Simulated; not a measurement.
# Dielectric response of LiCl (001) films, part 2 of 5

How well do thin rocksalt LiCl (001) films screen a perpendicular field?

Plane-wave DFT, LDA, built-in PAW.

So far. Step 2 (Relaxing the film, 6 atoms, units 3): The gap is 5.67 eV, with the valence edge 7.14 eV and the conduction edge 1.47 eV under the upper vacuum level.

## (3) The relaxed film, single point, 6 atoms, units 3

The film was relaxed beforehand; a single point on the relaxed positions gives its levels and potential.

File input.yaml:

```yaml
crystal:
  lattice:
    - [3.63452886, 0.0, 0.0]
    - [0.0, 3.63452886, 0.0]
    - [0.0, 0.0, 23.14]
  atoms:
    - { symbol: Li, position: [0.5, 0.5, 0.3987224198] }
    - { symbol: Cl, position: [0.0, 0.0, 0.393193362] }
    - { symbol: Li, position: [0.0, 0.0, 0.4999999998] }
    - { symbol: Cl, position: [0.5, 0.5, 0.4999999988] }
    - { symbol: Li, position: [0.5, 0.5, 0.6012775813] }
    - { symbol: Cl, position: [0.0, 0.0, 0.6068066384] }
kpoints:
  mp_grid: { grid: [8, 8, 1] }
hamiltonian:
  xc: lda
scf:
  occupations: { method: fixed }
  convergence: { dr2_threshold: 1.0e-09 }
efield:
  axis: 3
  dipole_correction: true
  ramp_position: 0.97
  ramp_width: 0.06
output:
  eigenvalues: true
  write_potential: true
  write_density: true
  volumetric_format: npy
```

Command:

```sh
$ dft run input.yaml --threads 4 --pin off --max-ram 6144MiB --backend cpu --events-out ev --progress --plain --runs-dir out
```

Numbers of over 12 decimals in the logs are rounded to 6 here.

The program printed:

```text
[...]
Crystal: 6 atoms, lattice volume = 305.675 Å³
Basis set: ecut = 420 eV, 5933 PW (Γ)
Bands: 21, of which v1, the nominal top of the filled ones, is band 15 counted from 1 (14 counted from 0)
Symmetry: 8 space group operations
k-points: 15 of 64
[...]
SCF iter   1: F=—  HF=-3747.913056 eV  |F-HF|=—  |Δ(HF+E_count)|=         —  Δρ=3.79e-3  dr2=3.43e-2  ethr=1.77e-3  p=0.000 e·Å  D=1.22e-8 V/Å  ΔV_dip=-0.00 eV  dr2_dipole=1.83e-9  V_vac-E_F(+/−)=7.13/7.13 eV  ⟨swp⟩=5.5  Hψ=1432  notcnv=0  defer=53
[...]
SCF iter   8: F=-3747.890875 eV  HF=-3747.890875 eV  |F-HF|=4.77e-11  |Δ(HF+E_count)|=  4.83e-10  Δρ=1.67e-7  dr2=1.06e-10  ethr=3.33e-12  p=-0.000 e·Å  D=-1.93e-7 V/Å  ΔV_dip=0.00 eV  dr2_dipole=4.35e-13  V_vac-E_F(+/−)=7.14/7.14 eV  ⟨swp⟩=20.1  Hψ=2073  notcnv=0
SCF 1 converged in 8 iterations: F = -3747.890875 eV  dr2 = 1.06e-10
[...]
SCF converged after 8 iterations
Free energy (F): -3747.890875 eV
[...]
Internal energy: -3747.890875 eV  (E = F + TS)
E sigma→0 (E₀):  -3747.890875 eV
Fermi energy:    -4.282143 eV
Dipole field:    D = 0.000001 V/Å  (p = 0.000001 e·Å, saw-weighted, corrected)
Work function:   Φ+ = 7.1375 eV   Φ− = 7.1375 eV
[...]
--- Band table (eV; the first three rows and the last of 15) ---
  k-point 0: bands = [... 11 lower, -4.6755, -4.6255, -4.3128, -4.3128, 1.3847, 1.6851, 2.8781, 3.3662, ... 2 higher]
  k-point 1: bands = [... 11 lower, -4.6282, -4.5783, -4.4738, -4.2997, 1.6557, 1.8059, 3.0607, 3.5108, ... 2 higher]
  k-point 2: bands = [... 11 lower, -4.7387, -4.5450, -4.5091, -4.2821, 2.0692, 2.2505, 3.1734, 3.6099, ... 2 higher]
  k-point 14: bands = [... 11 lower, -5.5456, -5.5456, -4.9101, -4.8774, 3.3391, 3.6064, 4.2196, 4.2373, ... 2 higher]
```

Wall time 2.6 s (4 threads of Arm Neoverse V2, shared host); peak memory 0.52 GiB; 9.8 s of CPU time.

In the SCF lines HF is the Harris–Foulkes energy and dr2 the Hartree energy of the density residual, in eV; the loop may stop once dr2 is under the threshold and the program's other checks hold. Hψ counts applications of the Hamiltonian.

This step gave:

```
dipole along the normal : 8.87e-7 e·Å
```

Running mean over 2.57 Å of the planar mean; the ramp of the sawtooth is left out. Electron's electrostatic potential energy less the highest filled level against z:

| z (Å) | electron's electrostatic potential energy less the highest filled level (eV) |
| --- | --- |
| 4 | 7.14 |
| 6 | 7.12 |
| 8 | 3.08 |
| 10 | 0.0773 |
| 12 | 0.372 |
| 14 | 0.631 |
| 16 | 6.56 |
| 18 | 7.14 |
| 20 | 7.14 |

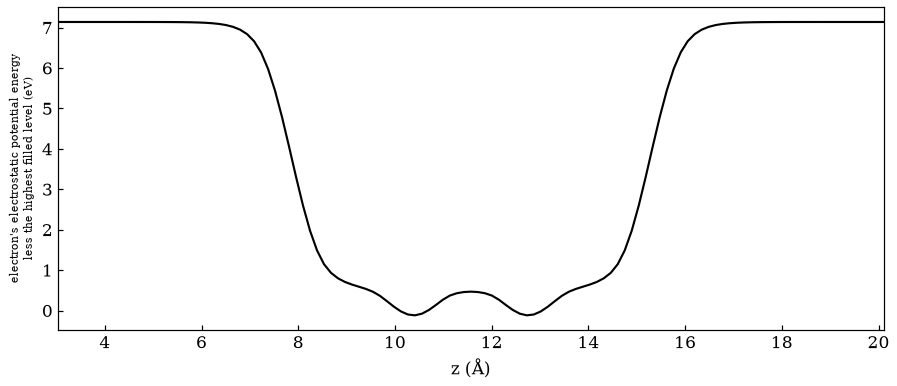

Electron's electrostatic potential energy less the highest filled level, plotted against z.

The gap is 5.67 eV, with the valence edge 7.14 eV and the conduction edge 1.47 eV under the upper vacuum level.

## (4) Single point, 6 atoms, units 3, field 0.1 V/Å

A sawtooth potential applies the field, turning back in the middle of the vacuum. With the dipole correction the typed value is the field outside the slab. The induced dipole is small, so the SCF threshold is tight.

input.yaml: that of step 3 with these lines changed.

```diff
@@ -18,3 +18,3 @@
   occupations: { method: fixed }
-  convergence: { dr2_threshold: 1.0e-09 }
+  convergence: { dr2_threshold: 1.0e-10 }
 efield:
@@ -24,4 +24,4 @@
   ramp_width: 0.06
+  amplitude: 0.1
 output:
-  eigenvalues: true
   write_potential: true
```

The program printed:

```text
[...]
Crystal: 6 atoms, lattice volume = 305.675 Å³
Basis set: ecut = 420 eV, 5933 PW (Γ)
Bands: 21, of which v1, the nominal top of the filled ones, is band 15 counted from 1 (14 counted from 0)
Symmetry: 8 space group operations
k-points: 15 of 64
[...]
SCF iter   1: F=—  HF=-3748.477913 eV  |F-HF|=—  |Δ(HF+E_count)|=         —  Δρ=1.41e-2  dr2=1.66e0  ethr=3.10e-3  p=0.056 e·Å  D=3.32e-2 V/Å  ΔV_dip=-0.77 eV  dr2_dipole=6.27e-4  V_vac-E_F(+/−)=10.86/9.54 eV  ⟨swp⟩=5.2  Hψ=1471  notcnv=0  defer=53
[...]
SCF iter  10: F=-3747.892815 eV  HF=-3747.892815 eV  |F-HF|=0.00e0  |Δ(HF+E_count)|=  6.28e-10  Δρ=8.57e-8  dr2=9.46e-12  ethr=1.00e-12  p=0.039 e·Å  D=2.30e-2 V/Å  ΔV_dip=-0.53 eV  dr2_dipole=5.96e-14  V_vac-E_F(+/−)=7.88/6.32 eV  ⟨swp⟩=14.9  Hψ=1839  notcnv=0
SCF 1 converged in 10 iterations: F = -3747.892815 eV  dr2 = 9.46e-12
[...]
SCF converged after 10 iterations
[...]
Free energy (F): -3747.892815 eV
[...]
Internal energy: -3747.892815 eV  (E = F + TS)
E sigma→0 (E₀):  -3747.892815 eV
Fermi energy:    -4.258346 eV
Dipole field:    D = 0.022966 V/Å  (p = 0.038795 e·Å, saw-weighted, corrected)
Work function:   not extracted (applied field tilts the vacuum); planar V_es + V_field profile in the machine report
[...]
--- Band table (eV; the first three rows and the last of 15) ---
  k-point 0: bands = [... 11 lower, -4.6846, -4.6205, -4.3017, -4.3017, 1.3046, 1.7469, 2.6213, 3.4647, ... 2 higher]
  k-point 1: bands = [... 11 lower, -4.6386, -4.5734, -4.4662, -4.2872, 1.5368, 1.9085, 2.8005, 3.5264, ... 2 higher]
  k-point 2: bands = [... 11 lower, -4.7416, -4.5360, -4.5257, -4.2636, 1.9649, 2.3403, 3.1626, 3.3207, ... 2 higher]
  k-point 14: bands = [... 11 lower, -5.5406, -5.5406, -4.9765, -4.8120, 3.3039, 3.6392, 4.2182, 4.2334, ... 2 higher]
```

Run time: 3.2 s. Hardware: 4 threads; peak memory 0.5 GiB.

This step gave:

| Quantity | Value |
| --- | --- |
| gap on the k-mesh | 5.563 eV |
| dipole along the normal | 0.03880 e·Å |

The dipole is 0.0388 e·Å, and the gap on the mesh 5.563 eV.

## (5) Atoms held, 6 atoms, units 3, field -0.1 V/Å

input.yaml: that of step 4 with these lines changed.

```diff
@@ -24,3 +24,3 @@
   ramp_width: 0.06
-  amplitude: 0.1
+  amplitude: -0.1
 output:
```

The program printed:

```text
[...]
Crystal: 6 atoms, lattice volume = 305.675 Å³
Basis set: ecut = 420 eV, 5933 PW (Γ)
Bands: 21, of which v1, the nominal top of the filled ones, is band 15 counted from 1 (14 counted from 0)
Symmetry: 8 space group operations
k-points: 15 of 64
[...]
k-point 0: bands = [... 11 lower, -4.6846, -4.6205, -4.3017, -4.3017, 1.3046, 1.7469, 2.6213, 3.4647, ... 2 higher]
  k-point 1: bands = [... 11 lower, -4.6386, -4.5734, -4.4662, -4.2872, 1.5368, 1.9085, 2.8005, 3.5264, ... 2 higher]
  k-point 2: bands = [... 11 lower, -4.7416, -4.5360, -4.5257, -4.2636, 1.9649, 2.3403, 3.1626, 3.3207, ... 2 higher]
  k-point 14: bands = [... 11 lower, -5.5406, -5.5406, -4.9765, -4.8120, 3.3039, 3.6392, 4.2182, 4.2334, ... 2 higher]
[key lines of the parts left out:]
SCF converged after 10 iterations
Free energy (F): -3747.892815 eV
Fermi energy:    -4.258345 eV
Dipole field:    D = -0.022966 V/Å  (p = -0.038795 e·Å, saw-weighted, corrected)
```

The job ended after 2.7 s (4 threads; peak memory 0.5 GiB; 10 s of CPU time).

The dipole is -0.0388 e·Å, and the gap on the mesh 5.563 eV.

## (6) Response with the atoms held, 6 atoms, units 3

This step: plane-wave DFT, LDA, built-in PAW; response to a field along the normal, atoms held.

The two fields give this film's response with the atoms held: the electronic part.

Numbers from this step:

```yaml
equivalent_conductor_thickness_p_eps_0ae: 5.314 Å
distance_between_the_outer_atoms: 4.943 Å
thickness: 7.71 Å
```

Local field over the applied field, running mean. From the potentials at -0.1 and 0.1 V/Å; running mean over 2.57 Å, taken twice. Local field over applied field against z:

| z (Å) | local field over applied field |
| --- | --- |
| 5 | 0.994 |
| 6 | 0.952 |
| 7 | 0.813 |
| 8 | 0.590 |
| 9 | 0.399 |
| 10 | 0.322 |
| 11 | 0.321 |
| 12 | 0.322 |
| 13 | 0.320 |
| 14 | 0.381 |
| 15 | 0.558 |
| 16 | 0.785 |
| 17 | 0.939 |
| 18 | 0.991 |

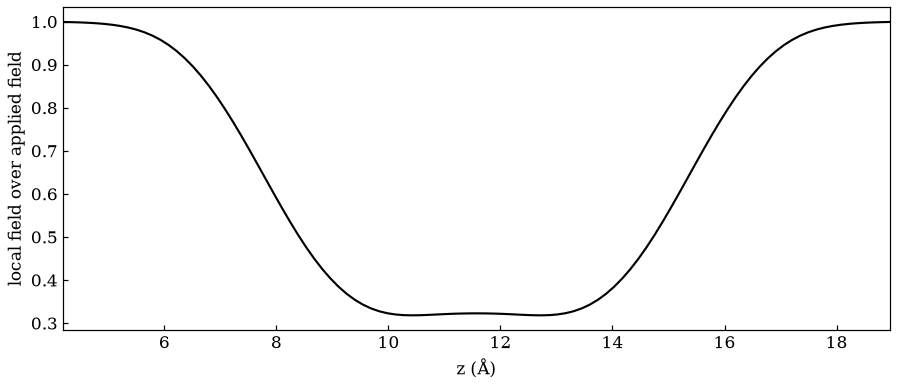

Local field over applied field against z.

The induced electron density oscillates, so the rows of the table below give means over windows of 2 Å about each position, cut where the curve ends. Its maxima inside the range that stand out by 2 % of the span (Å: e/Å³ per V/Å): 8.1: 0.00337, 10.8: 0.00147, 13.3: 0.00175. Its minima: 9.8: -0.00175, 12.3: -0.00147, 15.0: -0.00337.

Electrons, planar mean, per unit field. The induced electron density by z; means over each step:

| z (Å) | induced electron density (e/Å³ per V/Å) |
| --- | --- |
| 6 | 1.7e-4 |
| 8 | 0.00207 |
| 10 | -3.6e-4 |
| 12 | -2.5e-4 |
| 14 | -2.9e-4 |
| 16 | -0.00133 |
| 18 | -2.4e-5 |

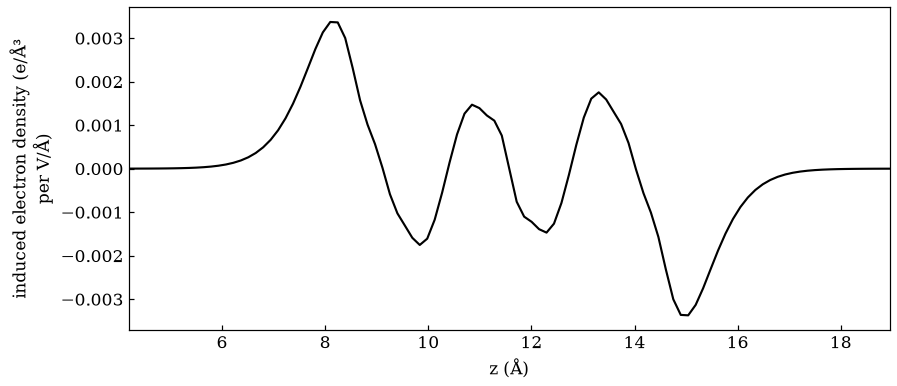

Induced electron density, plotted against z.

By hand: between -0.1 and 0.1 V/Å the dipole changes by 0.07759 e·Å, a slope of 0.3880 e·Å²/V. A perfect conductor of thickness t has p = ε₀AEt, so t = 180.95 × 0.3880 / 13.210 = 5.31 Å (e/ε₀ = 180.95 V·Å, A in Å²).

The induced dipole is that of a conductor 5.31 Å thick.

## (7) Field on, atoms free, 6 atoms, field 0.05 V/Å

This step: plane-wave DFT, LDA, built-in PAW.

Now the atoms may follow the field. A weak field makes forces of meV/Å to tens of meV/Å, so the force tolerance is set well below the usual one.

input.yaml: that of step 5 with these lines changed.

```diff
@@ -24,3 +24,6 @@
   ramp_width: 0.06
-  amplitude: -0.1
+  amplitude: 0.05
+relax:
+  f_tol: 0.0006
+  max_steps: 70
 output:
```

The program printed:

```text
[...]
Crystal: 6 atoms, lattice volume = 305.675 Å³
Basis set: ecut = 420 eV, 5933 PW (Γ)
Bands: 21, of which v1, the nominal top of the filled ones, is band 15 counted from 1 (14 counted from 0)
Symmetry: 8 space group operations
k-points: 15 of 64
[...]
SCF iter   1: F=—  HF=-3748.476064 eV  |F-HF|=—  |Δ(HF+E_count)|=         —  Δρ=1.41e-2  dr2=1.66e0  ethr=3.10e-3  p=0.028 e·Å  D=1.66e-2 V/Å  ΔV_dip=-0.38 eV  dr2_dipole=1.56e-4  V_vac-E_F(+/−)=10.54/9.87 eV  ⟨swp⟩=5.3  Hψ=1438  notcnv=0  defer=54
[...]
SCF iter  10: F=-3747.891360 eV  HF=-3747.891360 eV  |F-HF|=7.28e-12  |Δ(HF+E_count)|=  5.57e-10  Δρ=8.25e-8  dr2=9.22e-12  ethr=1.00e-12  p=0.019 e·Å  D=1.15e-2 V/Å  ΔV_dip=-0.27 eV  dr2_dipole=1.37e-13  V_vac-E_F(+/−)=7.51/6.72 eV  ⟨swp⟩=7.0  Hψ=1544  notcnv=0
SCF 1 converged in 10 iterations: F = -3747.891360 eV  dr2 = 9.22e-12
[...]
relax step   1: F+E_penalty+E_count = -3747.89136013 eV  Δ(F+E_penalty+E_count) = +0.000e0 eV  max|allowed force component| = 1.933e-2 eV/Å  Δτ_max = 0.0000 Å  (10 SCF iters, accepted)
[...]
SCF iter   7: F=-3747.891449 eV  HF=-3747.891449 eV  |F-HF|=9.09e-13  |Δ(HF+E_count)|=  2.74e-10  Δρ=9.60e-8  dr2=2.46e-11  ethr=1.00e-12  p=0.025 e·Å  D=1.50e-2 V/Å  ΔV_dip=-0.35 eV  dr2_dipole=1.73e-12  V_vac-E_F(+/−)=7.48/6.77 eV  ⟨swp⟩=7.1  Hψ=1503  notcnv=0
SCF 2 converged in 7 iterations: F = -3747.891449 eV  dr2 = 2.46e-11
relax step   2: F+E_penalty+E_count = -3747.89144864 eV  Δ(F+E_penalty+E_count) = -8.851e-5 eV  max|allowed force component| = 2.018e-2 eV/Å  Δτ_max = 0.0056 Å  (7 SCF iters, accepted)
SCF iter   1: F=—  HF=-3747.891650 eV  |F-HF|=—  |Δ(HF+E_count)|=         —  Δρ=4.14e-5  dr2=1.42e-5  ethr=1.11e-6  p=0.025 e·Å  D=1.50e-2 V/Å  ΔV_dip=-0.35 eV  dr2_dipole=1.66e-8  V_vac-E_F(+/−)=7.48/6.77 eV  ⟨swp⟩=2.7  Hψ=742  notcnv=0  defer=60
[...]
SCF iter   6: F=-3747.891506 eV  HF=-3747.891506 eV  |F-HF|=2.46e-11  |Δ(HF+E_count)|=   1.51e-9  Δρ=1.31e-7  dr2=2.76e-11  ethr=1.00e-12  p=0.025 e·Å  D=1.48e-2 V/Å  ΔV_dip=-0.34 eV  dr2_dipole=3.80e-14  V_vac-E_F(+/−)=7.48/6.76 eV  ⟨swp⟩=5.2  Hψ=1661  notcnv=0
SCF 3 converged in 6 iterations: F = -3747.891506 eV  dr2 = 2.76e-11
relax step   3: F+E_penalty+E_count = -3747.89150619 eV  Δ(F+E_penalty+E_count) = -5.754e-5 eV  max|allowed force component| = 3.153e-3 eV/Å  Δτ_max = 0.0031 Å  (6 SCF iters, accepted)
[...]
relax step   4: F+E_penalty+E_count = -3747.89150786 eV  Δ(F+E_penalty+E_count) = -1.672e-6 eV  max|allowed force component| = 9.612e-4 eV/Å  Δτ_max = 0.0007 Å  (5 SCF iters, accepted)
SCF iter   1: F=—  HF=-3747.891508 eV  |F-HF|=—  |Δ(HF+E_count)|=         —  Δρ=5.25e-6  dr2=1.95e-7  ethr=5.37e-9  p=0.025 e·Å  D=1.50e-2 V/Å  ΔV_dip=-0.35 eV  dr2_dipole=1.57e-8  V_vac-E_F(+/−)=7.48/6.77 eV  ⟨swp⟩=2.0  Hψ=690  notcnv=0  defer=27
[...]
SCF iter   4: F=-3747.891508 eV  HF=-3747.891508 eV  |F-HF|=2.18e-11  |Δ(HF+E_count)|=  7.74e-10  Δρ=1.89e-7  dr2=9.42e-11  ethr=1.00e-12  p=0.025 e·Å  D=1.50e-2 V/Å  ΔV_dip=-0.35 eV  dr2_dipole=1.16e-11  V_vac-E_F(+/−)=7.48/6.77 eV  ⟨swp⟩=5.7  Hψ=1694  notcnv=0
SCF 5 converged in 4 iterations: F = -3747.891508 eV  dr2 = 9.42e-11
relax step   5: F+E_penalty+E_count = -3747.89150811 eV  Δ(F+E_penalty+E_count) = -2.507e-7 eV  max|allowed force component| = 3.427e-4 eV/Å  Δτ_max = 0.0003 Å  (4 SCF iters, accepted)
NSCF: frozen V_eff on 15 k-points
[...]
SCF converged after 4 iterations
[...]
Free energy (F): -3747.891508 eV
[...]
Internal energy: -3747.891508 eV  (E = F + TS)
E sigma→0 (E₀):  -3747.891508 eV
Fermi energy:    -4.281743 eV
Dipole field:    D = 0.014985 V/Å  (p = 0.025313 e·Å, saw-weighted, corrected)
Work function:   not extracted (applied field tilts the vacuum); planar V_es + V_field profile in the machine report
[...]
--- Forces (eV/Å), atoms counted from 1 ---
  atom   1  Li     0.00000000     0.00000000    -0.00013375
  atom   2  Cl     0.00000000     0.00000000    -0.00012055
  atom   3  Li     0.00000000     0.00000000     0.00012212
  atom   4  Cl    -0.00000000     0.00000000     0.00033401
  atom   5  Li    -0.00000000     0.00000000    -0.00013071
  atom   6  Cl    -0.00000000     0.00000000    -0.00012323
  max |Σ_I F_I| component: 5.21e-5 eV/Å
--- Band table (eV; the first three rows and the last of 15) ---
  k-point 0: bands = [... 11 lower, -4.6759, -4.6255, -4.3127, -4.3127, 1.3753, 1.6913, 2.8160, 3.4111, ... 2 higher]
  k-point 1: bands = [... 11 lower, -4.6286, -4.5783, -4.4737, -4.2995, 1.6382, 1.8205, 2.9977, 3.5298, ... 2 higher]
  k-point 2: bands = [... 11 lower, -4.7389, -4.5449, -4.5097, -4.2817, 2.0560, 2.2610, 3.1721, 3.5253, ... 2 higher]
  k-point 14: bands = [... 11 lower, -5.5457, -5.5457, -4.9141, -4.8736, 3.3359, 3.6090, 4.2189, 4.2368, ... 2 higher]
--- Relaxed structure (5 steps of the walk, 5 accepted, 0 SCFs on fresh bases) ---
  F+E_penalty+E_count = -3747.89150811 eV   max|allowed force component| = 3.427e-4 eV/Å
  atoms:
    - { symbol: Li, position: [0.5, 0.5, 0.398851] }
    - { symbol: Cl, position: [0, 0.0, 0.393031] }
    - { symbol: Li, position: [0, 0.0, 0.500092] }
    - { symbol: Cl, position: [0.5, 0.5, 0.499962] }
    - { symbol: Li, position: [0.5, 0.5, 0.601413] }
    - { symbol: Cl, position: [0, 0.0, 0.606652] }
```

It took 6.7 s on 4 threads; peak memory 0.48 GiB.

No atom moved by 0.005 Å in the relaxation.

Numbers from this step:

```
gap on the k-mesh       : 5.657 eV
dipole along the normal : 0.02531 e·Å
```

The relaxation took 5 steps and lowered the energy by 1.5e-4 eV; the largest force on the free atoms ends at 3.4e-4 eV/Å.

The dipole is 0.0253 e·Å, and the gap on the mesh 5.657 eV.

## (8) Field on, atoms free, 6 atoms, field -0.05 V/Å

The opposite sign, again from the field-free geometry; the difference of the two cancels what relaxes without a field.

input.yaml: that of step 7 with these lines changed.

```diff
@@ -24,3 +24,3 @@
   ramp_width: 0.06
-  amplitude: 0.05
+  amplitude: -0.05
 relax:
```

The program printed:

```text
[...]
Crystal: 6 atoms, lattice volume = 305.675 Å³
Basis set: ecut = 420 eV, 5933 PW (Γ)
Bands: 21, of which v1, the nominal top of the filled ones, is band 15 counted from 1 (14 counted from 0)
Symmetry: 8 space group operations
k-points: 15 of 64
[...]
--- Relaxed structure (5 steps of the walk, 5 accepted, 0 SCFs on fresh bases) ---
  F+E_penalty+E_count = -3747.89150811 eV   max|allowed force component| = 3.418e-4 eV/Å
  atoms:
    - { symbol: Li, position: [0.5, 0.5, 0.398587] }
    - { symbol: Cl, position: [0, 0.0, 0.393348] }
    - { symbol: Li, position: [0, 0.0, 0.499908] }
    - { symbol: Cl, position: [0.5, 0.5, 0.500038] }
    - { symbol: Li, position: [0.5, 0.5, 0.601149] }
    - { symbol: Cl, position: [0, 0.0, 0.606969] }
[key lines of the parts left out:]
SCF converged after 4 iterations
Free energy (F): -3747.891508 eV
Fermi energy:    -4.281743 eV
Dipole field:    D = -0.014985 V/Å  (p = -0.025313 e·Å, saw-weighted, corrected)
```

It took 6.8 s on 4 threads; peak memory 0.48 GiB; 26 s of CPU time.

No atom moved by 0.005 Å in the relaxation.

The relaxation took 5 steps and lowered the energy by 1.5e-4 eV; the largest force on the free atoms ends at 3.4e-4 eV/Å.

The dipole is -0.0253 e·Å, and the gap on the mesh 5.657 eV.

## (9) Response with the atoms relaxed, 6 atoms, units 3

This step: plane-wave DFT, LDA, built-in PAW; response to a field along the normal, atoms relaxed.

The two relaxed runs give the static response.

Numbers from this step:

| Property | Result |
| --- | --- |
| equivalent conductor thickness p/(ε₀AE) | 6.935 Å |

Local field over the applied field, running mean. From the potentials at -0.05 and 0.05 V/Å; running mean over 2.57 Å, taken twice. The local field over applied field by z:

| z (Å) | local field over applied field |
| --- | --- |
| 5 | 0.992 |
| 6 | 0.895 |
| 7 | 0.721 |
| 8 | 0.473 |
| 9 | 0.336 |
| 10 | 0.125 |
| 11 | 0.0607 |
| 12 | 0.0380 |
| 13 | 0.114 |
| 14 | 0.308 |
| 15 | 0.439 |
| 16 | 0.696 |
| 17 | 0.867 |
| 18 | 0.988 |

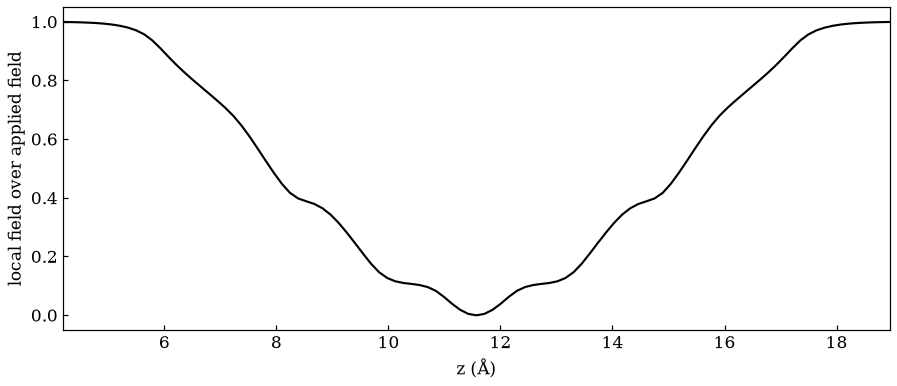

Local field over applied field against z.

The induced dipole is that of a conductor 6.93 Å thick.

[end of part 2 of 5]

[Logs are printed without paths, hosts, clocks, repeated set-up lines and the standing remarks that a program may print on its own settings, such as how far it seeks lower states.]

[Hosts, paths, dates, database ids (printed as entryN), source tags and the programs' standing remarks are cut or masked in the printed files.]

[Maps of the electrostatic potential energy from the program leave out the sawtooth potential of an applied field or a dipole correction, so their vacuum need not be flat; planar profiles and work functions include it.]
